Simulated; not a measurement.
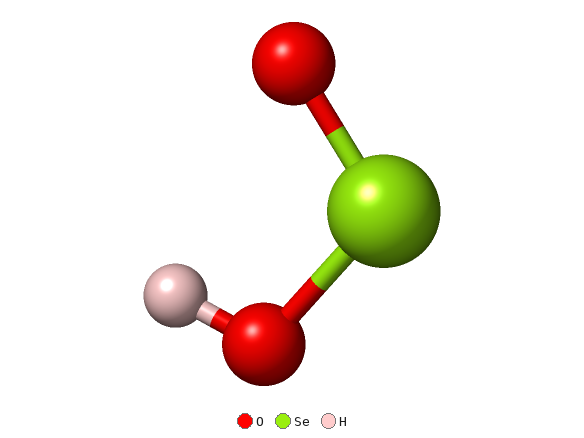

Charge 0, doublet. The geometry was computed by an optimisation with PBE0-D4/def2-TZVP. No frequency run is at hand to confirm it as a minimum. Method: UKS PBE0-D4/def2-TZVPP.

Computed properties:

The species is HO₂Se.
- HOMO energy (Kohn–Sham orbital): −6.67 eV
- ⟨S²⟩ of the determinant: 0.756

The PBE0-D4/def2-TZVPP run behind this (4 atoms in its input) needed 2.2 s on 2 threads of Arm Neoverse V2. The host was shared, and the program was a development build.
